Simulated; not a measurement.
# The crystal structure of LaBi

LaBi (space group Pm3̄m, No. 221); a = 3.983 Å. The picture shows the structure after relaxing cell and atoms with PBEsol.

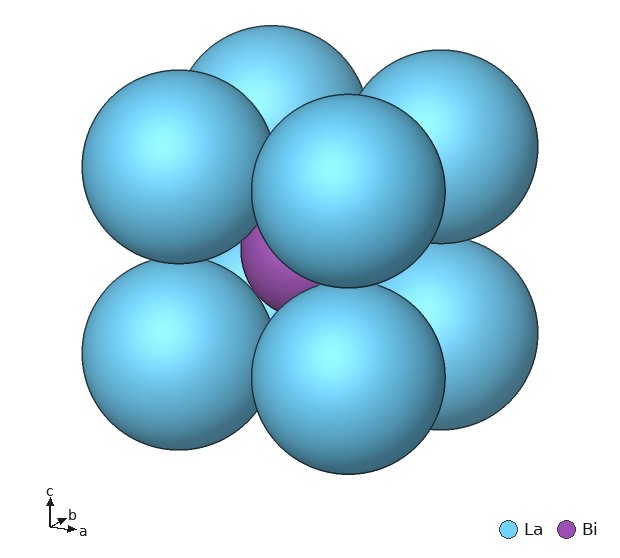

Balls are drawn so that nearest neighbours touch.

Each La has eight Bi and six La neighbours, eight at 3.45 Å and six at 3.98 Å. Around each Bi lie eight La, at the corners of a regular cube, 3.45 Å away.

With 1 formula unit in a cell of 63.2 Å³ the density is 9.14 g/cm³. This arrangement was built for the calculation; it isn't taken from a measured crystal.

Measured cost: 10 s on 2 threads of Arm Neoverse V1, shared host (cell relaxation, PBEsol, LaBi, 2 atoms, k-mesh 10×10×10, cutoff 420 eV).
